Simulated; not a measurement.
**Geometry relaxation, with input and output: CH4BOSi (part 1 of 2)**

CH4BOSi, multiplicity 2, computed with B3LYP/def2-SVP, UKS.

Figures and captions count atoms from 1; the log counts them from 0 in places.

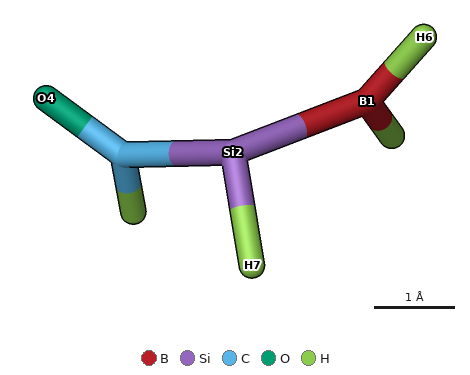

The input geometry (stick view, seen at a tilt; atoms are numbered from 1 in the order of the input).

Input:
```yaml
basis:
  gaussian:
    orbitals: def2-SVP
crystal:
  periodic: [false, false, false]
  atoms:
    - {symbol: B, position_ang: [-0.950100, 0.850000, -1.073100]}
    - {symbol: Si, position_ang: [0.610800, -0.206000, -0.386500]}
    - {symbol: C, position_ang: [0.330600, -0.553700, 1.494500]}
    - {symbol: O, position_ang: [1.022800, -0.098400, 2.365800]}
    - {symbol: H, position_ang: [-2.057600, 0.518200, -0.767000]}
    - {symbol: H, position_ang: [-0.828800, 1.799400, -1.786900]}
    - {symbol: H, position_ang: [0.542000, -1.540900, -1.055900]}
    - {symbol: H, position_ang: [-0.539200, -1.202400, 1.762900]}
magnetization:
  spin_polarized: true
  initial_magnetization: 1
hamiltonian:
  xc: {name: B3LYP}
relax: {}
```

Launched with:
```bash
dft run job.yaml --threads 1 --pin off --max-ram 3480MiB --events-out events.jsonl --progress --plain --runs-dir runs
```

Log:
```
The last accepted step is kept in runs//last_step.txt (removed where the run ends without a failure and the disk answers)
Functional definition: B3LYP
  name "B3LYP"
  parameter a0 = 0.2
  parameter ax = 0.72
  parameter ac = 0.81
  exchange = (1 - a0 - ax)*slater_x + ax*b88_x + a0*exact_x
  correlation = (1 - ac)*vwn_rpa_c + ac*lyp_c
863 factors; integrals over basis functions are off by at most 3.3e-4 eV
mean field evaluation 1: about -11688.6444 eV, gradient 3.2e1 eV
mean field evaluation 2: about -11663.6389 eV, gradient 7.6e1 eV
mean field evaluation 4: about -11694.7587 eV, gradient 4.0e0 eV
mean field evaluation 8: about -11694.9797 eV, gradient 3.7e-1 eV
mean field evaluation 16: about -11694.9820 eV, gradient 6.2e-4 eV
mean field -11694.98203499 eV, -429.7826626423 hartree, gradient 5.6e-5 eV, S^2 0.752385; 0 other end points of the search recorded, 0 dependent functions left out
the calculation of the forces begins
reference -11694.98226735 eV, -429.7826711813 hartree; 19, 18 occupied and 61, 62 virtual orbitals, 863 factors
relax step   1: F+E_penalty+E_count = -11694.98203499 eV  Δ(F+E_penalty+E_count) = +0.000e0 eV  max|allowed force component| = 3.689e-1 eV/Å  Δτ_max = 0.0000 Å  (34 SCF iters, accepted)
these checks for a lower state are left out or cut short: starts, cluster_reference, orbital_swaps, neighbouring_geometries, increment
863 factors; integrals over basis functions are off by at most 3.5e-4 eV
mean field -11695.01970328 eV, -429.7840469266 hartree, gradient 1.3e-5 eV, S^2 0.753240; 0 other end points of the search recorded, 0 dependent functions left out
[... from here on the field's lines of each further geometry are left out, up to the last ...]
relax step   2: F+E_penalty+E_count = -11695.01970328 eV  Δ(F+E_penalty+E_count) = -3.767e-2 eV  max|allowed force component| = 4.594e-1 eV/Å  Δτ_max = 0.1087 Å  (36 SCF iters, accepted)
relax step   3: F+E_penalty+E_count = -11695.03827349 eV  Δ(F+E_penalty+E_count) = -1.857e-2 eV  max|allowed force component| = 1.041e0 eV/Å  Δτ_max = 0.1957 Å  (37 SCF iters, accepted)
relax step   4: F+E_penalty+E_count = -11695.14697675 eV  Δ(F+E_penalty+E_count) = -1.087e-1 eV  max|allowed force component| = 4.714e-1 eV/Å  Δτ_max = 0.2000 Å  (36 SCF iters, accepted)
relax step   5: F+E_penalty+E_count = -11695.24103647 eV  Δ(F+E_penalty+E_count) = -9.406e-2 eV  max|allowed force component| = 6.528e-1 eV/Å  Δτ_max = 0.2000 Å  (35 SCF iters, accepted)
relax step   6: F+E_penalty+E_count = -11695.35418325 eV  Δ(F+E_penalty+E_count) = -1.131e-1 eV  max|allowed force component| = 5.717e-1 eV/Å  Δτ_max = 0.2000 Å  (35 SCF iters, accepted)
relax step   7: F+E_penalty+E_count = -11695.44803048 eV  Δ(F+E_penalty+E_count) = -9.385e-2 eV  max|allowed force component| = 3.652e-1 eV/Å  Δτ_max = 0.1991 Å  (35 SCF iters, accepted)
relax step   8: F+E_penalty+E_count = -11695.50697377 eV  Δ(F+E_penalty+E_count) = -5.894e-2 eV  max|allowed force component| = 3.827e-1 eV/Å  Δτ_max = 0.1992 Å  (37 SCF iters, accepted)
relax step   9: F+E_penalty+E_count = -11695.53854742 eV  Δ(F+E_penalty+E_count) = -3.157e-2 eV  max|allowed force component| = 1.002e0 eV/Å  Δτ_max = 0.1987 Å  (35 SCF iters, accepted)
relax step  10: F+E_penalty+E_count = -11695.48973322 eV  Δ(F+E_penalty+E_count) = +4.881e-2 eV  max|allowed force component| = 2.029e0 eV/Å  Δτ_max = 0.1942 Å  (42 SCF iters, rejected (line search))
relax step  11: F+E_penalty+E_count = -11695.57693383 eV  Δ(F+E_penalty+E_count) = -3.839e-2 eV  max|allowed force component| = 5.812e-1 eV/Å  Δτ_max = 0.0971 Å  (35 SCF iters, accepted)
relax step  12: F+E_penalty+E_count = -11695.60079944 eV  Δ(F+E_penalty+E_count) = -2.387e-2 eV  max|allowed force component| = 4.105e-1 eV/Å  Δτ_max = 0.1000 Å  (35 SCF iters, accepted)
relax step  13: F+E_penalty+E_count = -11695.62975357 eV  Δ(F+E_penalty+E_count) = -2.895e-2 eV  max|allowed force component| = 3.624e-1 eV/Å  Δτ_max = 0.1500 Å  (36 SCF iters, accepted)
relax step  14: F+E_penalty+E_count = -11695.65503494 eV  Δ(F+E_penalty+E_count) = -2.528e-2 eV  max|allowed force component| = 8.858e-2 eV/Å  Δτ_max = 0.2000 Å  (39 SCF iters, accepted)
relax step  15: F+E_penalty+E_count = -11695.65233625 eV  Δ(F+E_penalty+E_count) = +2.699e-3 eV  max|allowed force component| = 3.010e-1 eV/Å  Δτ_max = 0.2000 Å  (40 SCF iters, rejected (line search))
relax step  16: F+E_penalty+E_count = -11695.65982755 eV  Δ(F+E_penalty+E_count) = -4.793e-3 eV  max|allowed force component| = 5.604e-2 eV/Å  Δτ_max = 0.1000 Å  (36 SCF iters, accepted)
relax step  17: F+E_penalty+E_count = -11695.65484522 eV  Δ(F+E_penalty+E_count) = +4.982e-3 eV  max|allowed force component| = 3.205e-1 eV/Å  Δτ_max = 0.0432 Å  (38 SCF iters, rejected (line search))
relax step  18: F+E_penalty+E_count = -11695.66043238 eV  Δ(F+E_penalty+E_count) = -6.048e-4 eV  max|allowed force component| = 1.928e-2 eV/Å  Δτ_max = 0.0216 Å  (35 SCF iters, accepted)
relax step  19: F+E_penalty+E_count = -11695.66039714 eV  Δ(F+E_penalty+E_count) = +3.524e-5 eV  max|allowed force component| = 4.349e-2 eV/Å  Δτ_max = 0.0284 Å  (35 SCF iters, rejected (line search))
relax step  20: F+E_penalty+E_count = -11695.66060486 eV  Δ(F+E_penalty+E_count) = -1.725e-4 eV  max|allowed force component| = 6.656e-3 eV/Å  Δτ_max = 0.0142 Å  (34 SCF iters, accepted)
relax step  21: F+E_penalty+E_count = -11695.66052871 eV  Δ(F+E_penalty+E_count) = +7.615e-5 eV  max|allowed force component| = 4.293e-2 eV/Å  Δτ_max = 0.0161 Å  (32 SCF iters, rejected (line search))
the calculation of the forces begins
reference -11695.66086952 eV, -429.8076093511 hartree; 19, 18 occupied and 61, 62 virtual orbitals, 863 factors
relax step  22: F+E_penalty+E_count = -11695.66063926 eV  Δ(F+E_penalty+E_count) = -3.440e-5 eV  max|allowed force component| = 9.288e-3 eV/Å  Δτ_max = 0.0079 Å  (31 SCF iters, accepted)
863 factors; integrals over basis functions are off by at most 5.3e-4 eV
mean field evaluation 192: about -11695.6606 eV, gradient 3.4e-5 eV
```

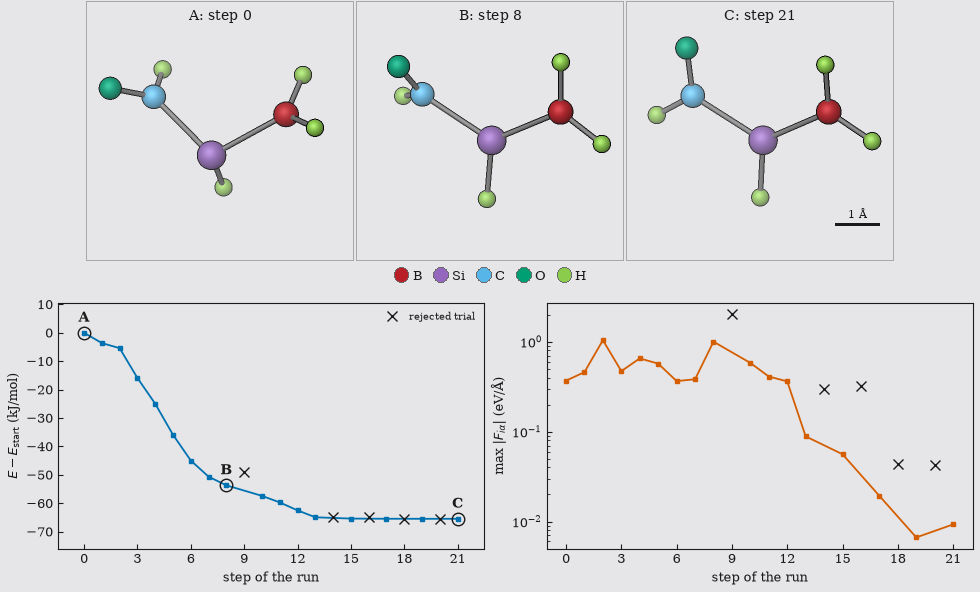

Frames of the relaxation (ball-and-stick view, seen at a tilt) above the curves, on which the letters mark them (the first geometry is step 0 here and step 1 in the log).

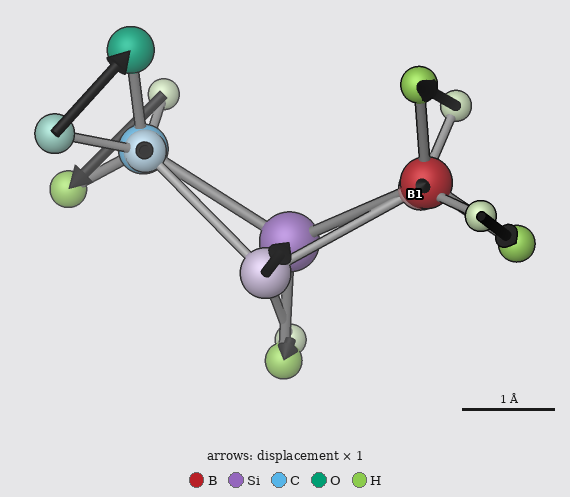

Start (faint) and end (solid) with the displacements as black arrows, at true length (ball-and-stick view, seen at a tilt). The two geometries are laid on each other by the best rigid fit. H8 moves most after the best rigid fit: 1.48 Å. Largest moves by element: H 1.48 Å, O 1.29 Å, Si 0.61 Å, C 0.20 Å, B 0.15 Å. Among the contacts that change: B1–Si2 2.006 → 1.947 Å, Si2–C3 1.933 → 1.916 Å, C3–O4 1.202 → 1.212 Å, B1–H6 1.194 → 1.204 Å. Among the angles that change: B1–Si2–H7 106.3° → 125.9°, B1–Si2–C3 108.4° → 122.1°, C3–Si2–H7 105.6° → 112.0°. Over 21 geometry steps the energy falls by 65.5 kJ/mol. Largest force component: 0.37 eV/Å at the start, 0.0093 eV/Å at the end. The line search rejected the trial steps at points 9, 14, 16, 18, 20 (counted from 0) and went back. (Atoms are counted from 1 in the order of the input.)

```
mean field -11695.66063926 eV, -429.8076008893 hartree, gradient 2.3e-5 eV, S^2 0.755053; 3 other end points of the search recorded, 0 dependent functions left out
the calculation of the forces begins
reference -11695.66086952 eV, -429.8076093511 hartree; 19, 18 occupied and 61, 62 virtual orbitals, 863 factors
Total energy: -11695.66086952 eV, -429.8076093511 hartree
Atom 0 at    -0.937993     1.041383    -1.075324 Å, force     0.001620     0.000403     0.001585 eV/Å
Atom 1 at     0.043804    -0.478861    -0.358351 Å, force     0.001303     0.001382    -0.000947 eV/Å
Atom 2 at     0.228145    -0.775086     1.525913 Å, force    -0.009288    -0.006089     0.002088 eV/Å
Atom 3 at    -0.258841    -0.019161     2.338997 Å, force     0.003893    -0.000060    -0.002724 eV/Å
Atom 4 at    -1.445817     1.822217    -0.314753 Å, force    -0.000143     0.000174    -0.000243 eV/Å
Atom 5 at    -1.032393     1.193110    -2.265907 Å, force    -0.000448    -0.000409    -0.000201 eV/Å
Atom 6 at     0.728514    -1.535195    -1.159856 Å, force    -0.000348    -0.000029     0.000375 eV/Å
Atom 7 at     0.805080    -1.682206     1.863080 Å, force     0.003411     0.004629     0.000067 eV/Å
Dipole moment:     0.206863    -0.320712    -0.286584 e Å
```

Trajectory as extended XYZ (Å, eV, eV/Å), 22 frames, from step=1 to step=22:
```
8
Properties=species:S:1:pos:R:3:forces:R:3 step=1 energy=-11694.98204
B    -0.9501    0.8500   -1.0731    0.1942  -0.0013  -0.1227
Si    0.6108   -0.2060   -0.3865   -0.0491   0.0673  -0.1868
C     0.3306   -0.5537    1.4945    0.2705   0.0928   0.0711
O     1.0228   -0.0984    2.3658    0.1430   0.1336   0.3689
H    -2.0576    0.5182   -0.7670   -0.2838  -0.0346   0.1835
H    -0.8288    1.7994   -1.7869    0.0020   0.1918  -0.1914
H     0.5420   -1.5409   -1.0559    0.0584  -0.1695  -0.1258
H    -0.5392   -1.2024    1.7629   -0.3354  -0.2801   0.0033
8
Properties=species:S:1:pos:R:3:forces:R:3 step=2 energy=-11695.01970
B    -0.9533    0.8591   -1.1059   -0.0699   0.0318   0.2138
Si    0.5922   -0.2159   -0.3857    0.0371  -0.0416  -0.1731
C     0.3491   -0.5822    1.5130    0.0943   0.4594   0.4153
O     0.9758   -0.0531    2.4028   -0.2019  -0.2756  -0.2963
H    -2.0641    0.5997   -0.6954    0.0497   0.0754   0.0122
H    -0.8342    1.7880   -1.8606    0.0167  -0.0753  -0.1475
H     0.5686   -1.5516   -1.0779    0.0583   0.0051  -0.0370
H    -0.5036   -1.2777    1.7635    0.0158  -0.1792   0.0126
8
Properties=species:S:1:pos:R:3:forces:R:3 step=3 energy=-11695.03827
B    -0.9587    0.9083   -1.1138   -0.3866  -0.0094  -0.1156
Si    0.5638   -0.1996   -0.3690   -0.2066   0.0921   0.0127
C     0.3350   -0.5849    1.5448    0.4347  -0.0480   0.8785
O     0.9331   -0.0423    2.4592   -0.7955  -0.5441  -1.0413
H    -2.0767    0.7395   -0.6054    0.5940   0.2875  -0.1872
H    -0.8435    1.7101   -2.0398   -0.0482  -0.4417   0.4037
H     0.5947   -1.5325   -1.0896    0.0432   0.1990   0.0893
H    -0.4173   -1.4325    1.7673    0.3651   0.4646  -0.0403
8
Properties=species:S:1:pos:R:3:forces:R:3 step=4 energy=-11695.14698
B    -0.9704    0.9064   -1.1071   -0.3049   0.0921  -0.1104
Si    0.5266   -0.1832   -0.3597   -0.2361  -0.0527   0.0416
C     0.3182   -0.6137    1.5408    0.1808  -0.1203   0.2770
O     0.8737   -0.0452    2.4533   -0.3365  -0.2126  -0.3686
H    -2.0364    0.8977   -0.4899    0.4714   0.2287  -0.2082
H    -0.8656    1.5721   -2.1303   -0.0849  -0.3413   0.3511
H     0.6793   -1.4845   -1.1086    0.1108   0.1605   0.0411
H    -0.3949   -1.4835    1.7553    0.1992   0.2456  -0.0237
8
Properties=species:S:1:pos:R:3:forces:R:3 step=5 energy=-11695.24104
B    -0.9915    0.9134   -1.1035   -0.4402   0.2020  -0.0667
Si    0.4594   -0.1955   -0.3551   -0.2440  -0.2400  -0.0328
C     0.2916   -0.6448    1.5411    0.1179  -0.1519  -0.1223
O     0.8423   -0.0574    2.4380   -0.0928   0.0145   0.0249
H    -2.0001    1.0700   -0.3949    0.6528   0.1423  -0.4285
H    -0.9009    1.4464   -2.2075   -0.1345  -0.3109   0.4829
H     0.8211   -1.4431   -1.1333    0.0884   0.2915   0.1293
H    -0.3913   -1.5227    1.7690    0.0524   0.0524   0.0133
```

Timing: the run behind this (8 atoms in its input) took 2.1 min on one thread of Arm Neoverse V1. The host was shared, and the program was a development build.
